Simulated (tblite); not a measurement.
Geometry relaxation, with input and output: C₄H₆NSi (part 1 of 2)

C₄H₆NSi, multiplicity 2, computed with GFN2-xTB geometry optimisation, gas phase (tblite 0.8.0).

It belongs to a series of runs on one base structure; here: H removed from sp2 C.

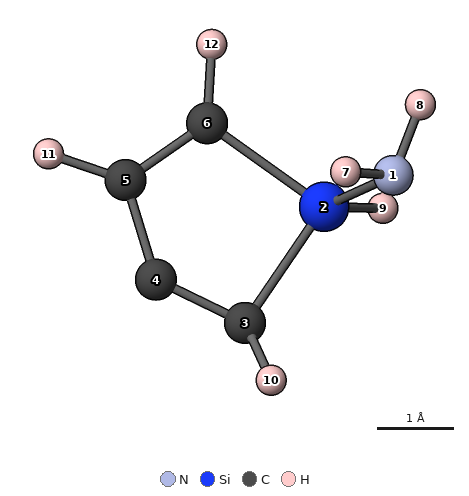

Fig. 1: The structure as given in the input (ball-and-stick view, seen at a tilt; atoms are numbered from 1 in the order of the input). Bond lengths as drawn: C–C 1.32 to 1.40 Å, C–H 1.07 to 1.08 Å, C–Si 1.91 to 1.92 Å, H–N 1.01 to 1.02 Å, H–Si 1.48 Å and N–Si 1.70 Å.

The input:
```
{"job": {"kind": "relax", "xc": "GFN2-xTB", "basis": "xTB"}, "charge": 0, "multiplicity": 2}
N      1.885400     0.062800     0.665200
Si     0.650900    -0.681500    -0.243000
C     -0.770800    -1.213200     0.919700
C     -1.676700    -0.335600     0.530300
C     -1.647000     0.684200    -0.430100
C     -0.433800     0.692500    -1.021100
H      1.453800     0.786100     1.246200
H      2.513300     0.559200     0.041200
H      1.150700    -1.696500    -1.192600
H     -0.581000    -1.523000     1.933900
H     -2.477900     1.337300    -0.671700
H     -0.065600     1.327100    -1.804000
```

The first line tells a small driver script what to run in tblite; the rest is the geometry in Å.

Launch command:
```bash
OMP_NUM_THREADS=1 python <driver script> task.json out
```

What the program printed:
```
step      E/eV     max force
  0    -437.95172    2.455
  1    -438.11163    1.605
  2    -438.23804    1.306
  3    -438.31673    1.001
  4    -438.38950    0.891
  5    -438.43435    0.442
  6    -438.45556    0.471
  7    -438.48162    0.546
  8    -438.50475    0.392
  9    -438.52034    0.394
 10    -438.53274    0.295
 11    -438.54721    0.401
 12    -438.56459    0.436
 13    -438.58146    0.340
 14    -438.59167    0.222
 15    -438.59626    0.193
 16    -438.59932    0.179
 17    -438.60226    0.150
 18    -438.60437    0.118
 19    -438.60577    0.107
 20    -438.60678    0.090
 21    -438.60771    0.111
 22    -438.60860    0.101
 23    -438.60940    0.069
 24    -438.61008    0.061
 25    -438.61069    0.067
 26    -438.61131    0.093
 27    -438.61211    0.098
 28    -438.61326    0.107
 29    -438.61479    0.119
 30    -438.61628    0.096
 31    -438.61740    0.106
 32    -438.61837    0.109
 33    -438.61950    0.103
 34    -438.62056    0.097
 35    -438.62122    0.077
 36    -438.62158    0.060
 37    -438.62193    0.049
 38    -438.62242    0.084
 39    -438.62295    0.086
 40    -438.62330    0.048
 41    -438.62347    0.039
 42    -438.62361    0.037
 43    -438.62377    0.045
 44    -438.62392    0.044
 45    -438.62401    0.025
 46    -438.62406    0.024
 47    -438.62410    0.021
 48    -438.62414    0.012
 49    -438.62416    0.009
```

Trajectory as extended XYZ (Å, eV, eV/Å), 39 of the 50 frames kept, from step=0 to step=49:
```
12
Properties=species:S:1:pos:R:3:forces:R:3 step=0 energy=-437.95172
N     1.8854    0.0628    0.6652    0.5190   1.0250   0.4860
Si    0.6509   -0.6815   -0.2430   -0.5920  -0.8400  -1.3060
C    -0.7708   -1.2132    0.9197    0.3330   1.3680  -0.2130
C    -1.6767   -0.3356    0.5303   -1.1050  -0.5240   2.1290
C    -1.6470    0.6842   -0.4301    0.5020  -0.1350  -1.2600
C    -0.4338    0.6925   -1.0211    0.4760  -0.5030  -0.0600
H     1.4538    0.7861    1.2462    0.4230  -0.2760   0.1170
H     2.5133    0.5592    0.0412    0.2490  -0.1190   0.2510
H     1.1507   -1.6965   -1.1926   -0.0220   0.2700   0.2230
H    -0.5810   -1.5230    1.9339   -0.5060  -0.5760  -0.3410
H    -2.4779    1.3373   -0.6717    0.0890  -0.1720   0.1360
H    -0.0656    1.3271   -1.8040   -0.3660   0.4810  -0.1620
12
Properties=species:S:1:pos:R:3:forces:R:3 step=1 energy=-438.11163
N     1.8928    0.0775    0.6722   -0.1610  -0.1300  -0.2290
Si    0.6425   -0.6935   -0.2616    0.2870  -0.0650  -0.3990
C    -0.7660   -1.1936    0.9167    0.5350   0.7750   0.3850
C    -1.6925   -0.3431    0.5607   -1.2380   0.6000   0.8270
C    -1.6398    0.6822   -0.4481    0.1880  -0.7410  -0.2500
C    -0.4270    0.6853   -1.0219    0.3390  -0.2880  -0.3320
H     1.4598    0.7821    1.2478    0.1750   0.1600   0.3860
H     2.5168    0.5575    0.0448    0.4170   0.0890   0.0820
H     1.1503   -1.6926   -1.1894    0.0800   0.0060   0.0040
H    -0.5883   -1.5313    1.9290   -0.4210  -0.5750  -0.4930
H    -2.4766    1.3349   -0.6697    0.1590  -0.1310   0.0740
H    -0.0708    1.3340   -1.8063   -0.3590   0.2990  -0.0560
12
Properties=species:S:1:pos:R:3:forces:R:3 step=3 energy=-438.31673
N     1.8905    0.0844    0.6639   -0.1920  -0.0600  -0.3000
Si    0.6497   -0.7008   -0.2912    0.3430   0.5180   0.3970
C    -0.7522   -1.1207    0.9291   -0.0920   0.3070   0.7570
C    -1.7493   -0.3283    0.6270    0.1160   0.7150  -0.6910
C    -1.6294    0.6437   -0.4720   -0.1730  -0.3240   0.4650
C    -0.4088    0.6636   -1.0407   -0.5780  -0.0880  -0.1900
H     1.4758    0.7852    1.2688    0.2160  -0.0870   0.1040
H     2.5419    0.5599    0.0544    0.2400   0.0060   0.1910
H     1.1569   -1.6940   -1.1901    0.2170  -0.3580  -0.2220
H    -0.6158   -1.5723    1.9014   -0.1580  -0.4380  -0.4270
H    -2.4626    1.3234   -0.6650    0.3660  -0.2120  -0.0750
H    -0.0955    1.3551   -1.8116   -0.3060   0.0210  -0.0090
12
Properties=species:S:1:pos:R:3:forces:R:3 step=4 energy=-438.38950
N     1.8868    0.0891    0.6548    0.0550   0.0950  -0.1130
Si    0.6583   -0.6928   -0.2956    0.0890   0.2510   0.2510
C    -0.7529   -1.0774    0.9490   -0.0570   0.0270   0.5690
C    -1.7662   -0.3108    0.6426    0.3830   0.4030  -0.6960
C    -1.6292    0.6216   -0.4732   -0.2630   0.1680   0.3400
C    -0.4148    0.6516   -1.0525   -0.5000  -0.0110  -0.2290
H     1.4884    0.7832    1.2794    0.2010  -0.1340   0.0480
H     2.5577    0.5605    0.0637    0.2090  -0.0140   0.1800
H     1.1650   -1.7030   -1.1957    0.1170  -0.1840  -0.0290
H    -0.6312   -1.6007    1.8807   -0.0940  -0.3490  -0.2300
H    -2.4475    1.3131   -0.6646    0.2000  -0.1170  -0.1480
H    -0.1133    1.3650   -1.8144   -0.3410  -0.1360   0.0570
12
Properties=species:S:1:pos:R:3:forces:R:3 step=5 energy=-438.43435
N     1.8864    0.0944    0.6470    0.2120   0.1560   0.0630
Si    0.6646   -0.6840   -0.2949   -0.1510   0.0090   0.0100
C    -0.7556   -1.0459    0.9708    0.1750  -0.1770   0.2600
C    -1.7685   -0.2944    0.6422    0.2190   0.0630  -0.2680
C    -1.6348    0.6117   -0.4688    0.0970   0.4270  -0.0570
C    -0.4268    0.6433   -1.0656   -0.4040  -0.1170  -0.0490
H     1.5008    0.7794    1.2878    0.1750  -0.1180   0.0510
H     2.5727    0.5606    0.0734    0.2380   0.0090   0.1170
H     1.1723   -1.7118   -1.1992    0.0120   0.0210   0.1640
H    -0.6435   -1.6269    1.8636   -0.0940  -0.2720  -0.0580
H    -2.4341    1.3042   -0.6675   -0.1550   0.1240  -0.2020
H    -0.1324    1.3687   -1.8149   -0.3220  -0.1250  -0.0300
12
Properties=species:S:1:pos:R:3:forces:R:3 step=6 energy=-438.45556
N     1.8894    0.0986    0.6437    0.2060   0.1010   0.0560
Si    0.6654   -0.6792   -0.2941   -0.1600  -0.0550  -0.0280
C    -0.7541   -1.0324    0.9850    0.1610  -0.1350  -0.0080
C    -1.7662   -0.2859    0.6386    0.1780  -0.1770   0.0490
C    -1.6352    0.6135   -0.4679   -0.0950   0.4570  -0.0620
C    -0.4391    0.6368   -1.0728    0.0290  -0.0960  -0.1640
H     1.5097    0.7761    1.2933    0.1530  -0.0730   0.0760
H     2.5846    0.5612    0.0799    0.2410   0.0220   0.0830
H     1.1760   -1.7157   -1.1980   -0.0370   0.1110   0.2380
H    -0.6513   -1.6448    1.8545   -0.1010  -0.2370   0.0340
H    -2.4308    1.3025   -0.6724   -0.2760   0.2150  -0.2010
H    -0.1473    1.3687   -1.8160   -0.2970  -0.1340  -0.0720
12
Properties=species:S:1:pos:R:3:forces:R:3 step=8 energy=-438.50475
N     1.9053    0.1099    0.6353    0.0520  -0.0240  -0.0420
Si    0.6632   -0.6674   -0.2897    0.0740   0.0220   0.0440
C    -0.7413   -1.0095    1.0155    0.0830  -0.1790  -0.3340
C    -1.7521   -0.2750    0.6342   -0.0930  -0.1890   0.3310
C    -1.6408    0.6390   -0.4651   -0.1710   0.0510   0.0880
C    -0.4656    0.6158   -1.0987    0.2770   0.0210  -0.0520
H     1.5403    0.7655    1.3125    0.1420  -0.0210   0.0710
H     2.6282    0.5642    0.1002    0.1370  -0.0050   0.0400
H     1.1825   -1.7180   -1.1802   -0.0880   0.1730   0.2720
H    -0.6767   -1.7008    1.8337   -0.0980   0.0240  -0.0440
H    -2.4421    1.3140   -0.6964   -0.2270   0.1840  -0.0530
H    -0.1997    1.3616   -1.8273   -0.0880  -0.0560  -0.3210
12
Properties=species:S:1:pos:R:3:forces:R:3 step=9 energy=-438.52034
N     1.9128    0.1130    0.6324    0.0150  -0.0380  -0.0510
Si    0.6632   -0.6630   -0.2859    0.1250   0.1210   0.0740
C    -0.7342   -1.0122    1.0178   -0.0620  -0.0850  -0.3800
C    -1.7468   -0.2762    0.6361   -0.1160  -0.0540   0.2400
C    -1.6454    0.6523   -0.4617    0.0110  -0.1690   0.0660
C    -0.4709    0.6101   -1.1068   -0.0060   0.1200   0.1190
H     1.5533    0.7610    1.3195    0.1440  -0.0130   0.0630
H     2.6452    0.5651    0.1075    0.0860  -0.0260   0.0300
H     1.1820   -1.7141   -1.1669   -0.0570   0.1040   0.2050
H    -0.6861   -1.7170    1.8273   -0.0680   0.0630  -0.0770
H    -2.4534    1.3239   -0.7067   -0.0510   0.0410   0.0570
H    -0.2185    1.3565   -1.8387   -0.0220  -0.0630  -0.3480
12
Properties=species:S:1:pos:R:3:forces:R:3 step=10 energy=-438.53274
N     1.9188    0.1148    0.6299    0.0330  -0.0010  -0.0050
Si    0.6651   -0.6579   -0.2821    0.0810   0.2110   0.0510
C    -0.7301   -1.0168    1.0118   -0.1400  -0.1190  -0.2230
C    -1.7453   -0.2780    0.6416   -0.1180   0.1070   0.0550
C    -1.6474    0.6588   -0.4586   -0.1030  -0.2000   0.0940
C    -0.4757    0.6087   -1.1094   -0.0320   0.2120   0.0940
H     1.5651    0.7576    1.3254    0.1480  -0.0200   0.0500
H     2.6585    0.5651    0.1131    0.0500  -0.0450   0.0220
H     1.1803   -1.7091   -1.1533   -0.0110   0.0140   0.1210
H    -0.6937   -1.7267    1.8216   -0.0290   0.1130  -0.1540
H    -2.4625    1.3316   -0.7127    0.1430  -0.1290   0.1510
H    -0.2319    1.3513   -1.8533   -0.0230  -0.1440  -0.2570
12
Properties=species:S:1:pos:R:3:forces:R:3 step=12 energy=-438.56459
N     1.9374    0.1207    0.6259    0.1030   0.0630   0.1330
Si    0.6715   -0.6308   -0.2730   -0.1090   0.2520  -0.0880
C    -0.7320   -1.0334    0.9842   -0.2850  -0.0490   0.1260
C    -1.7495   -0.2755    0.6593   -0.0090   0.2330  -0.2800
C    -1.6588    0.6625   -0.4481   -0.0120  -0.0650  -0.0390
C    -0.4880    0.6195   -1.1098   -0.1280   0.1990   0.0750
H     1.6046    0.7480    1.3441    0.1370   0.0050   0.0650
H     2.6949    0.5618    0.1278    0.0070  -0.0650  -0.0150
H     1.1766   -1.6973   -1.1133    0.0740  -0.1270  -0.0420
H    -0.7139   -1.7435    1.7965    0.0770   0.0880  -0.2000
H    -2.4740    1.3397   -0.7155    0.2240  -0.2900   0.2370
H    -0.2677    1.3276   -1.9042   -0.0790  -0.2430   0.0290
12
Properties=species:S:1:pos:R:3:forces:R:3 step=13 energy=-438.58146
N     1.9510    0.1258    0.6256    0.0760   0.0500   0.1550
Si    0.6738   -0.6075   -0.2702   -0.1280   0.1360  -0.1220
C    -0.7406   -1.0395    0.9705   -0.2270   0.0460   0.1620
C    -1.7537   -0.2683    0.6667    0.0040   0.1540  -0.3030
C    -1.6661    0.6610   -0.4430    0.0580   0.0680  -0.1020
C    -0.4977    0.6296   -1.1096   -0.0500   0.0980   0.0130
H     1.6334    0.7425    1.3586    0.1250   0.0250   0.0760
H     2.7193    0.5584    0.1372   -0.0130  -0.0670  -0.0360
H     1.1766   -1.6935   -1.0896    0.0670  -0.0940  -0.0540
H    -0.7260   -1.7547    1.7748    0.1120   0.0250  -0.1290
H    -2.4753    1.3373   -0.7116    0.0710  -0.2260   0.1980
H    -0.2934    1.3083   -1.9355   -0.0950  -0.2150   0.1420
12
Properties=species:S:1:pos:R:3:forces:R:3 step=14 energy=-438.59167
N     1.9605    0.1300    0.6269    0.0230   0.0150   0.1060
Si    0.6740   -0.5900   -0.2706   -0.0590   0.0090  -0.0760
C    -0.7498   -1.0378    0.9660   -0.0810   0.0530   0.1190
C    -1.7575   -0.2602    0.6679   -0.0440   0.0470  -0.2120
C    -1.6697    0.6602   -0.4415    0.0840   0.1330  -0.1000
C    -0.5050    0.6360   -1.1111    0.0490  -0.0140  -0.0080
H     1.6556    0.7393    1.3707    0.1110   0.0360   0.0760
H     2.7367    0.5552    0.1436   -0.0440  -0.0740  -0.0340
H     1.1784   -1.6930   -1.0754    0.0310  -0.0120  -0.0200
H    -0.7335   -1.7652    1.7571    0.1100   0.0180  -0.0770
H    -2.4748    1.3318   -0.7063   -0.1120  -0.0910   0.1180
H    -0.3139    1.2931   -1.9534   -0.0690  -0.1180   0.1090
12
Properties=species:S:1:pos:R:3:forces:R:3 step=15 energy=-438.59626
N     1.9644    0.1316    0.6292   -0.0350  -0.0300   0.0500
Si    0.6734   -0.5828   -0.2718    0.0170  -0.0510   0.0060
C    -0.7552   -1.0355    0.9666   -0.0030   0.1100   0.0030
C    -1.7595   -0.2561    0.6641   -0.0590  -0.0450  -0.0940
C    -1.6696    0.6622   -0.4426    0.0480   0.1110  -0.0530
C    -0.5070    0.6380   -1.1120    0.0920  -0.0650  -0.0100
H     1.6664    0.7388    1.3769    0.0990   0.0400   0.0750
H     2.7427    0.5525    0.1455   -0.0450  -0.0680  -0.0340
H     1.1798   -1.6933   -1.0704    0.0090   0.0350   0.0030
H    -0.7343   -1.7691    1.7487    0.0870  -0.0100  -0.0150
H    -2.4767    1.3279   -0.7020   -0.1840  -0.0050   0.0580
H    -0.3232    1.2850   -1.9582   -0.0250  -0.0230   0.0120
12
Properties=species:S:1:pos:R:3:forces:R:3 step=17 energy=-438.60226
N     1.9676    0.1322    0.6346   -0.0490  -0.0380   0.0040
Si    0.6739   -0.5766   -0.2709    0.0500  -0.0560   0.1150
C    -0.7608   -1.0286    0.9671    0.0740   0.1020  -0.0810
C    -1.7646   -0.2539    0.6535   -0.0430  -0.0920   0.0380
C    -1.6681    0.6713   -0.4455   -0.0590  -0.0090   0.0310
C    -0.5061    0.6376   -1.1136    0.0020  -0.0120  -0.0360
H     1.6859    0.7399    1.3887    0.0680   0.0140   0.0420
H     2.7474    0.5448    0.1462   -0.0400  -0.0640  -0.0240
H     1.1819   -1.6912   -1.0635    0.0030   0.0440   0.0030
H    -0.7305   -1.7737    1.7372    0.0320   0.0080   0.0110
H    -2.4898    1.3236   -0.6943   -0.0980   0.0370  -0.0150
H    -0.3357    1.2740   -1.9656    0.0590   0.0660  -0.0880
12
Properties=species:S:1:pos:R:3:forces:R:3 step=18 energy=-438.60437
N     1.9681    0.1317    0.6375   -0.0140  -0.0140   0.0160
Si    0.6751   -0.5753   -0.2679    0.0030  -0.0120   0.0940
C    -0.7613   -1.0246    0.9652    0.0820   0.0220  -0.0190
C    -1.7679   -0.2551    0.6494   -0.0210  -0.0550   0.0320
C    -1.6687    0.6754   -0.4462   -0.0780  -0.0550   0.0270
C    -0.5057    0.6376   -1.1147   -0.0730   0.0230  -0.0310
H     1.6961    0.7407    1.3946    0.0520  -0.0040   0.0220
H     2.7483    0.5398    0.1458   -0.0320  -0.0630  -0.0200
H     1.1827   -1.6890   -1.0601    0.0100   0.0300  -0.0060
H    -0.7278   -1.7748    1.7324    0.0130   0.0460  -0.0170
H    -2.4980    1.3226   -0.6911   -0.0170   0.0210  -0.0320
H    -0.3395    1.2703   -1.9710    0.0760   0.0610  -0.0670
12
Properties=species:S:1:pos:R:3:forces:R:3 step=19 energy=-438.60577
N     1.9679    0.1307    0.6404    0.0030  -0.0160   0.0210
Si    0.6753   -0.5752   -0.2644   -0.0390   0.0340   0.0390
C    -0.7605   -1.0238    0.9626    0.0450   0.0290   0.0020
C    -1.7702   -0.2578    0.6467    0.0110  -0.0270   0.0180
C    -1.6702    0.6771   -0.4464   -0.0760  -0.0710   0.0020
C    -0.5060    0.6389   -1.1148   -0.0980   0.0310  -0.0280
H     1.7023    0.7415    1.3980    0.0380  -0.0030   0.0260
H     2.7463    0.5353    0.1442   -0.0050  -0.0500  -0.0240
H     1.1830   -1.6867   -1.0586    0.0150   0.0200  -0.0100
H    -0.7244   -1.7719    1.7303    0.0040   0.0160   0.0050
H    -2.5039    1.3223   -0.6890    0.0390  -0.0020  -0.0350
H    -0.3384    1.2689   -1.9750    0.0620   0.0390  -0.0150
12
Properties=species:S:1:pos:R:3:forces:R:3 step=21 energy=-438.60771
N     1.9677    0.1288    0.6447    0.0190  -0.0080   0.0150
Si    0.6736   -0.5731   -0.2597   -0.0430   0.0750  -0.0700
C    -0.7570   -1.0194    0.9617   -0.0210  -0.0200   0.0570
C    -1.7731   -0.2618    0.6452    0.0210   0.0100  -0.0170
C    -1.6758    0.6746   -0.4475   -0.0230  -0.0360  -0.0490
C    -0.5112    0.6407   -1.1171   -0.0360  -0.0050  -0.0010
H     1.7119    0.7422    1.4036    0.0270  -0.0110   0.0130
H     2.7443    0.5271    0.1412    0.0150  -0.0370  -0.0140
H     1.1845   -1.6829   -1.0577    0.0020   0.0410   0.0090
H    -0.7208   -1.7689    1.7276    0.0080   0.0040   0.0250
H    -2.5084    1.3217   -0.6888    0.0260  -0.0140  -0.0330
H    -0.3345    1.2703   -1.9791    0.0050   0.0000   0.0660
12
Properties=species:S:1:pos:R:3:forces:R:3 step=22 energy=-438.60860
N     1.9680    0.1278    0.6467    0.0090  -0.0060  -0.0010
Si    0.6719   -0.5698   -0.2590   -0.0120   0.0650  -0.0760
C    -0.7555   -1.0164    0.9636   -0.0380  -0.0280   0.0410
C    -1.7740   -0.2631    0.6445    0.0060   0.0100  -0.0180
C    -1.6795    0.6720   -0.4492    0.0030  -0.0120  -0.0520
C    -0.5152    0.6409   -1.1191    0.0170  -0.0230   0.0090
H     1.7178    0.7420    1.4072    0.0250  -0.0190  -0.0020
H     2.7445    0.5221    0.1398    0.0180  -0.0310  -0.0030
H     1.1856   -1.6801   -1.0570   -0.0080   0.0560   0.0200
H    -0.7195   -1.7685    1.7262    0.0110   0.0020   0.0420
H    -2.5097    1.3210   -0.6901   -0.0080  -0.0100  -0.0330
H    -0.3332    1.2714   -1.9797   -0.0210  -0.0040   0.0740
12
Properties=species:S:1:pos:R:3:forces:R:3 step=23 energy=-438.60940
N     1.9685    0.1267    0.6487   -0.0010  -0.0100  -0.0270
Si    0.6702   -0.5654   -0.2595    0.0190   0.0380  -0.0410
C    -0.7548   -1.0141    0.9659   -0.0410  -0.0100  -0.0040
C    -1.7748   -0.2642    0.6434   -0.0150   0.0000  -0.0080
C    -1.6831    0.6695   -0.4516    0.0150   0.0020  -0.0360
C    -0.5187    0.6408   -1.1208    0.0540  -0.0260   0.0130
H     1.7244    0.7415    1.4107    0.0190  -0.0220  -0.0110
H     2.7452    0.5167    0.1385    0.0220  -0.0240   0.0070
H     1.1864   -1.6763   -1.0557   -0.0140   0.0610   0.0210
H    -0.7180   -1.7683    1.7256    0.0100  -0.0040   0.0610
H    -2.5114    1.3202   -0.6919   -0.0320  -0.0120  -0.0340
H    -0.3327    1.2721   -1.9792   -0.0370   0.0060   0.0580
12
Properties=species:S:1:pos:R:3:forces:R:3 step=24 energy=-438.61008
N     1.9693    0.1257    0.6499   -0.0050  -0.0080  -0.0370
Si    0.6691   -0.5605   -0.2603    0.0320   0.0020   0.0110
C    -0.7550   -1.0125    0.9676   -0.0320   0.0000  -0.0350
C    -1.7759   -0.2651    0.6420   -0.0310  -0.0080   0.0000
C    -1.6860    0.6676   -0.4542    0.0160   0.0070  -0.0110
C    -0.5212    0.6404   -1.1220    0.0580  -0.0130   0.0150
H     1.7311    0.7405    1.4138    0.0140  -0.0250  -0.0190
H     2.7466    0.5114    0.1377    0.0290  -0.0170   0.0130
H     1.1869   -1.6717   -1.0538   -0.0120   0.0500   0.0100
H    -0.7166   -1.7682    1.7259    0.0070   0.0070   0.0590
H    -2.5137    1.3193   -0.6942   -0.0370  -0.0200  -0.0340
H    -0.3334    1.2726   -1.9783   -0.0390   0.0230   0.0290
12
Properties=species:S:1:pos:R:3:forces:R:3 step=26 energy=-438.61131
N     1.9709    0.1234    0.6504    0.0190   0.0020  -0.0220
Si    0.6681   -0.5522   -0.2602    0.0020  -0.0500   0.0780
C    -0.7574   -1.0124    0.9673   -0.0110   0.0120  -0.0280
C    -1.7792   -0.2676    0.6389   -0.0350  -0.0140  -0.0020
C    -1.6903    0.6649   -0.4590    0.0000   0.0000   0.0270
C    -0.5228    0.6407   -1.1222    0.0020   0.0330   0.0150
H     1.7430    0.7373    1.4176    0.0040  -0.0150  -0.0130
H     2.7504    0.5010    0.1364    0.0490  -0.0040   0.0110
H     1.1869   -1.6609   -1.0501    0.0090  -0.0050  -0.0340
H    -0.7132   -1.7653    1.7301   -0.0070   0.0410   0.0160
H    -2.5196    1.3161   -0.6998   -0.0070  -0.0490  -0.0320
H    -0.3358    1.2744   -1.9756   -0.0250   0.0490  -0.0170
```

Timing: the GFN2-xTB geometry optimisation behind this (12 atoms in its input) took 0.2 s on one thread of Arm Neoverse V2, with a peak memory of 0.18 GiB. The host was shared with other jobs.
